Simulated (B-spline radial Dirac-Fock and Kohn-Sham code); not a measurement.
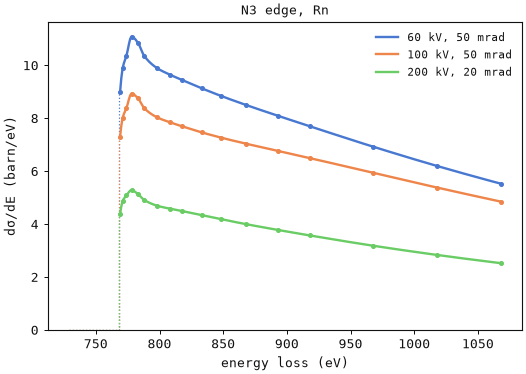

Figure. Energy-differential cross section of an inner-shell edge in electron energy loss, for the beam voltage and collection angle in the key. System: atomic Rn, N3 (4p3/2) edge at 768.0 eV. The calculation used the first Born approximation on oscillator strengths in a Dirac–Hartree–Slater potential with a Latter tail, continuum alone (no white lines or fine structure) (a radial B-spline solver).

Describe what the figure shows.

The spectrum shows a delayed maximum about 10 eV above the edge: 9.0 b/eV just above threshold, 11 b/eV at most and 5.5 b/eV 300 eV higher, for 60 kV, 50 mrad. Integrated over the first 100 eV that is 951 b. For 100 kV, 50 mrad the peak is 8.9 b/eV. For 200 kV, 20 mrad the peak is 5.3 b/eV.
